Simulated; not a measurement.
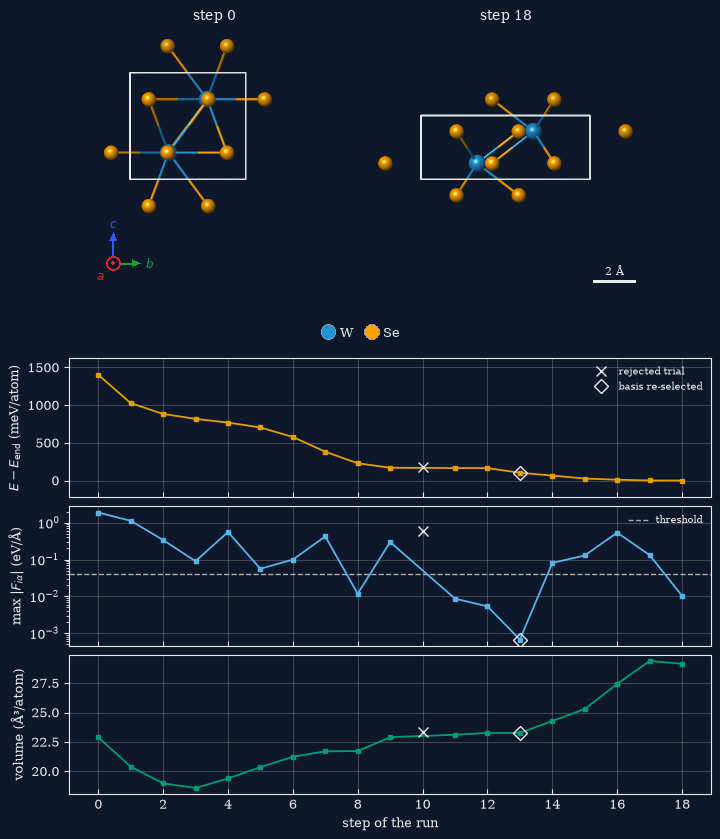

First and last geometry of a relaxation of a crystal of WSe₃ (a generated structure, set up in P6_3/mmc) (coarse preliminary run), with the history of the run. Style: ball-and-stick. Shown: the cell of the calculation, along the a axis.

Level of theory: DFT PBE, scalar-relativistic, plane waves, PAW. Settings: plane-wave cutoff 420 eV; k-point mesh 3 × 3 × 4; occupations gaussian; smearing width 0.1 eV; collinear spin; cell and atoms relaxed; force threshold 0.04 eV/Å; at most 70 steps.

> What do the curves and the structures tell?

The run was cut off at its time limit before the program reported convergence, but its last step already meets the force threshold: the largest component is 0.01 eV/Å against 0.04 eV/Å. The pressure is within 0.05 GPa of its target. The largest moves relative to the cell, 0.78 Å, are those of Se atoms. W stays in place. Cell: a = b 6.426 → 9.367 Å (+45.8 %), c 5.120 → 3.068 Å (−40.1 %). Volume +27.3 %. Some distances before and after: Se–Se 3.134 → 5.922 Å, Se–Se 5.120 → 3.068 Å, W–W 5.120 → 3.068 Å, Se–W 3.213 → 4.738 Å. Near contacts open: Se–W (3.21 → 4.74 Å). Among the angles between lasting bonds that change: Se–W–Se 106.8° → 75.3°, W–Se–W 106.8° → 75.3°, Se–W–Se 62.2° → 86.6°. The space group stays P6_3/mmc (No. 194). The energy falls by 1404 meV per atom in 16 accepted moves (18 points after the start). Largest force component: 1.9 eV/Å at the start, 0.01 eV/Å at the end. Pressure: −14.37 GPa at the start and 0.05 GPa at the end. The line search rejected the trial step at point 10 of the run, counted from 0. The SCF was repeated once at an unchanged geometry on a basis and grid sized afresh for the cell, which shifted the energy by 62.1 meV per atom at most. The run took 5.4 min on 1 thread of Arm Neoverse V2 (shared host), peak memory 0.61 GiB.
